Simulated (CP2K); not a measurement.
**A workflow on ZnSiH2O**

Wanted: a geometry optimisation (GFN1-xTB), then vibrational wavenumbers of ZnSiH2O. 

The results are computed with CP2K 2026.2.

4 further runs of the same task are left out: 2 that didn't finish, 2 set aside as unsound or not needed.

### Step 1. Starting point

ZnSiH2O: 5 atoms, total charge 0, spin state singlet. Geometry: a GFN2-xTB relaxation, a rough one for these elements and not checked as a minimum. The run starts from this shape.

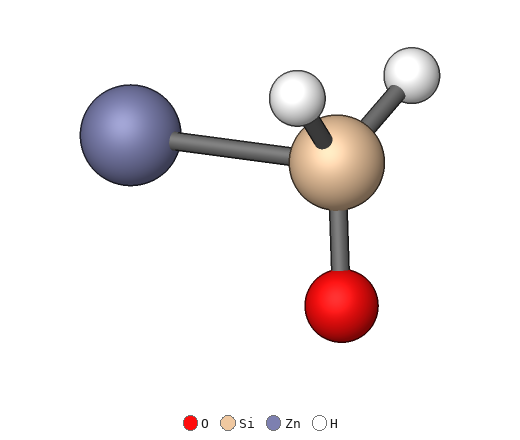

The structure, seen from a chosen angle (oxygen red, silicon light orange, zinc blue, hydrogen white).

### Step 2. A structure relaxation at GFN1-xTB (run 1)

The input, job.inp:

```
&GLOBAL
  PROJECT_NAME job
  RUN_TYPE GEO_OPT
  PRINT_LEVEL LOW
&END GLOBAL

&FORCE_EVAL
  METHOD Quickstep
  &DFT
    &QS
      METHOD XTB
      EPS_DEFAULT 1.0E-10
      &XTB
        GFN_TYPE 1
        CHECK_ATOMIC_CHARGES F
      &END XTB
    &END QS
    &POISSON
      PERIODIC NONE
      POISSON_SOLVER ANALYTIC
    &END POISSON
    &SCF
      SCF_GUESS ATOMIC
      EPS_SCF 1.0E-07
      MAX_SCF 100
      ADDED_MOS 2
      &DIAGONALIZATION
        ALGORITHM STANDARD
      &END DIAGONALIZATION
      &MIXING
        METHOD BROYDEN_MIXING
        ALPHA 0.4
        NBUFFER 8
      &END MIXING
      &SMEAR ON
        METHOD FERMI_DIRAC
        ELECTRONIC_TEMPERATURE [K] 300
      &END SMEAR
    &END SCF
    &PRINT
      &MOMENTS
        PERIODIC F
        REFERENCE COM
        MAX_MOMENT 1
      &END MOMENTS
      &MULLIKEN OFF
      &END MULLIKEN
      &HIRSHFELD OFF
      &END HIRSHFELD
    &END PRINT
  &END DFT
  &SUBSYS
    &CELL
      ABC 14.7 14.8 14.7
      PERIODIC NONE
    &END CELL
    &COORD
      UNIT bohr
      O      2.9246157    -0.9717161    -0.1142339
      Si     0.4568602     0.4391724    -0.4360354
      Zn    -2.0927394    -2.4654312     2.3201490
      H     -1.1448150     0.2139737    -2.6969226
      H     -0.1439215     2.7840012     0.9270429
    &END COORD
    &TOPOLOGY
      &CENTER_COORDINATES
      &END CENTER_COORDINATES
    &END TOPOLOGY
  &END SUBSYS
&END FORCE_EVAL

&MOTION
  &GEO_OPT
    OPTIMIZER LBFGS
    MAX_ITER 100
    MAX_FORCE 1.0E-04
    RMS_FORCE 6.7E-05
  &END GEO_OPT
  &PRINT
    &TRAJECTORY
      &EACH
        GEO_OPT 1
      &END EACH
    &END TRAJECTORY
    &FORCES ON
      &EACH
        GEO_OPT 1
      &END EACH
    &END FORCES
    &RESTART OFF
    &END RESTART
    &RESTART_HISTORY OFF
    &END RESTART_HISTORY
  &END PRINT
&END MOTION
```

Started as:

```sh
$ OMP_NUM_THREADS=1 cp2k.psmp -i job.inp -o job.out
```

Log:

```text
CP2K| version string:                                       CP2K version 2026.2
[...]
 GLOBAL| Method name                                                        CP2K
[...]
 GLOBAL| Run type                                                        GEO_OPT
[...]
                             - Atoms:                                          5
[...]
                             - Spherical basis functions:                     21
[...]
 Number of electrons:                                                         14
[...]
     1 NoMix/Diag. 0.40E+00    0.0     1.46812694        -8.3245421424 -8.32E+00
[...]
 *** WARNING in qs_mo_occupation.F:754 :: Fermi-Dirac smearing includes ***
 *** the last MO => Add more MOs for proper smearing.                   ***
[...]
  *** SCF run converged in    40 steps ***
[...]
 ENERGY| Total FORCE_EVAL ( QS ) energy [hartree]             -8.550800881569316
[...]
 OPT| Step number                                                              1
[...]
 OPT| Total energy [hartree]                                       -8.5510898196
[...]
 OPT| Step number                                                             12
[...]
 OPT| Total energy [hartree]                                       -8.5526996026
[...]
 OPT| Step number                                                             13
[...]
 OPT| Total energy [hartree]                                       -8.5526996353
[...]
 ***                    GEOMETRY OPTIMIZATION COMPLETED                      ***
[...]
    22 Broy./Diag. 0.40E+00    0.0     0.00000008        -8.5526995942 -1.17E-07
  *** SCF run converged in    22 steps ***
[...]
  Fermi energy:                                                -0.27073321936850
[...]
 TB_DIPOLE| Moment [Debye]         -4.33407284       0.01235264       1.18279209
 TB_DIPOLE| Derivative [a.u.]       0.00000000       0.00000000       0.00000000
 ENERGY| Total FORCE_EVAL ( QS ) energy [hartree]             -8.552699594164542
[...]
```

Wall time 2.4 s (1 thread of Intel Xeon Platinum 8488C (Sapphire Rapids), shared host); peak memory 0.19 GiB.

Steps, from the record of the run:

```csv
step,energy from the first frame kept (eV),largest force (eV/Å)
1,0.0000,0.7106
2,-0.0070,0.5179
3,-0.0216,0.1852
4,-0.0261,0.1687
5,-0.0350,0.1374
6,-0.0397,0.3989
7,-0.0416,0.3566
8,-0.0428,0.3086
9,-0.0436,0.0304
10,-0.0437,0.0226
11,-0.0438,0.0172
12,-0.0438,0.0060
13,-0.0438,0.0043
14,-0.0438,0.0043
```

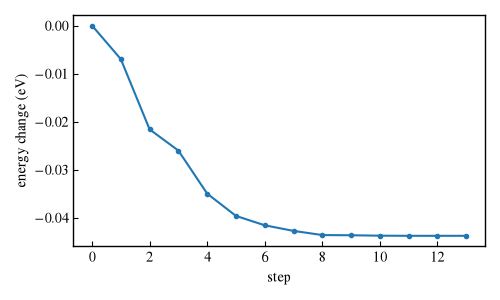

Energy along the run.

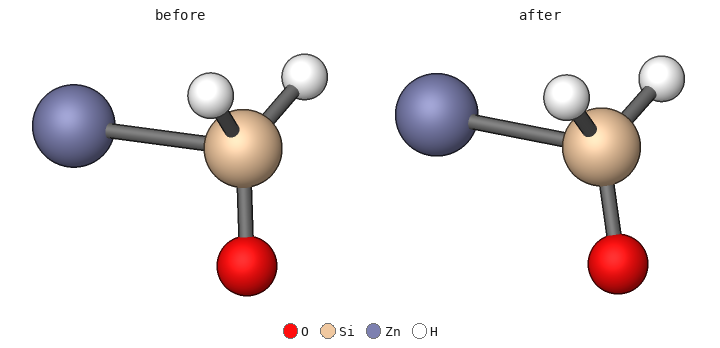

Before and after, at one scale.

After the run. Bond lengths: O1–Si2 1.517 Å, Si2–Zn3 2.455 Å, Si2–H4 1.452 Å, Si2–H5 1.453 Å. Angles: O1–Si2–Zn3 105.8°, O1–Si2–H4 120.1°, O1–Si2–H5 120.1°, Zn3–Si2–H4 94.0°, Zn3–Si2–H5 94.0°, H4–Si2–H5 114.0°.

### Step 3. The harmonic vibrations at GFN1-xTB (run 2)

The input, molecule.inp:

```
&GLOBAL
  PROJECT_NAME molecule
  RUN_TYPE VIBRATIONAL_ANALYSIS
  PRINT_LEVEL LOW
&END GLOBAL

&VIBRATIONAL_ANALYSIS
  DX 0.01
  INTENSITIES T
  NPROC_REP 1
  &PRINT
    &PROGRAM_RUN_INFO ON
    &END PROGRAM_RUN_INFO
  &END PRINT
&END VIBRATIONAL_ANALYSIS

&FORCE_EVAL
  METHOD QUICKSTEP
  &DFT
    &QS
      METHOD XTB
      EPS_DEFAULT 1.0E-10
      &XTB
        GFN_TYPE 1
        CHECK_ATOMIC_CHARGES F
      &END XTB
    &END QS
    &POISSON
      PERIODIC NONE
      POISSON_SOLVER ANALYTIC
    &END POISSON
    # SCF settings
    &SCF
      SCF_GUESS ATOMIC
      EPS_SCF 1.0E-08
      MAX_SCF 100
      ADDED_MOS 2
      &DIAGONALIZATION
        ALGORITHM STANDARD
      &END DIAGONALIZATION
      &MIXING
        METHOD BROYDEN_MIXING
        ALPHA 0.4
        NBUFFER 8
      &END MIXING
      &SMEAR ON
        METHOD FERMI_DIRAC
        ELECTRONIC_TEMPERATURE [K] 300
      &END SMEAR
    &END SCF
    &PRINT
      &MOMENTS
        PERIODIC F
        REFERENCE COM
        MAX_MOMENT 1
      &END MOMENTS
      &MULLIKEN OFF
      &END MULLIKEN
      &HIRSHFELD OFF
      &END HIRSHFELD
    &END PRINT
  &END DFT
  # structure
  &SUBSYS
    # box in angstrom
    &CELL
      ABC 14.8 14.6 14.6
      PERIODIC NONE
    &END CELL
    &COORD
      UNIT bohr
      O     16.5255359    13.0371544    13.7964766
      Si    13.9102494    14.2043872    13.6885543
      Zn    11.2181002    11.5104579    16.3378899
      H     12.3528014    13.8871286    11.4508503
      H     13.3610572    16.4843153    15.1155980
    &END COORD
    &TOPOLOGY
      &CENTER_COORDINATES
      &END CENTER_COORDINATES
    &END TOPOLOGY
  &END SUBSYS
&END FORCE_EVAL
```

Started as:

```sh
$ OMP_NUM_THREADS=1 cp2k.psmp -i molecule.inp -o molecule.out
```

Log:

```text
CP2K| version string:                                       CP2K version 2026.2
[...]
 GLOBAL| Method name                                                        CP2K
[...]
 GLOBAL| Run type                                           VIBRATIONAL_ANALYSIS
[...]
                             - Atoms:                                          5
[...]
                             - Spherical basis functions:                     21
[...]
  Dipole moment [Debye]
    X=    0.00368937 Y=    0.00194540 Z=   -0.01256512     Total=     0.01323927
 VIB|
[...]
 VIB|Frequency (cm^-1)  1.4602621326E+02    2.4499498194E+02    4.4154421451E+02
 VIB|IR int (KM/Mole)   4.7052691458E+00    1.5913402267E+01    7.1778135401E+00
[...]
 VIB|Frequency (cm^-1)  6.3818099832E+02    6.6932323690E+02    8.6404513844E+02
 VIB|IR int (KM/Mole)   6.8634389379E+00    1.1696939402E+02    2.6629788310E+01
[...]
 VIB|Frequency (cm^-1)  1.2560675648E+03    2.1513304115E+03    2.1709239416E+03
 VIB|IR int (KM/Mole)   9.9129976201E+01    9.1976585973E+01    2.7733055509E+01
[...]
```

It took 3.6 s on 1 thread of Intel Xeon Platinum 8488C (Sapphire Rapids), shared host; peak memory 0.21 GiB.

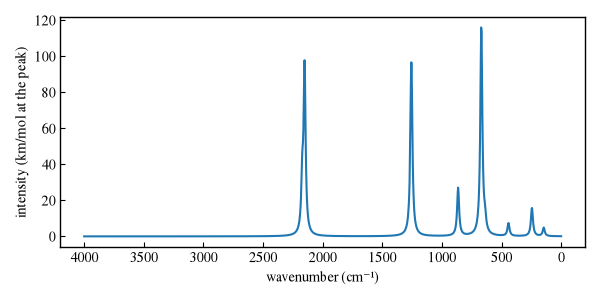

Harmonic infrared spectrum, unscaled, lines broadened by 10 cm⁻¹.

### Step 4. Results

| quantity | value |
| --- | --- |
| run 1, GFN1-xTB: total energy at the end | -8.55270 Eh |
| run 1, GFN1-xTB: dipole moment (from atomic charges alone) | 4.49 D |
| run 1, GFN1-xTB: dispersion energy | -3.76 kJ/mol |
| run 2, GFN1-xTB: lowest harmonic wavenumber | 146 cm⁻¹ |
| run 2, GFN1-xTB: highest harmonic wavenumber | 2171 cm⁻¹ |
| run 2, GFN1-xTB: zero-point energy | 51.3 kJ/mol |

**Reading.** The dipole (run 1, GFN1-xTB) comes from point charges on the atoms alone, without atomic dipoles, so it is partial. The optimisation (run 1, GFN1-xTB) took 13 steps and changed the energy by -0.052 eV. All 9 modes (run 2, GFN1-xTB) are real, so the shape is a minimum at this level.
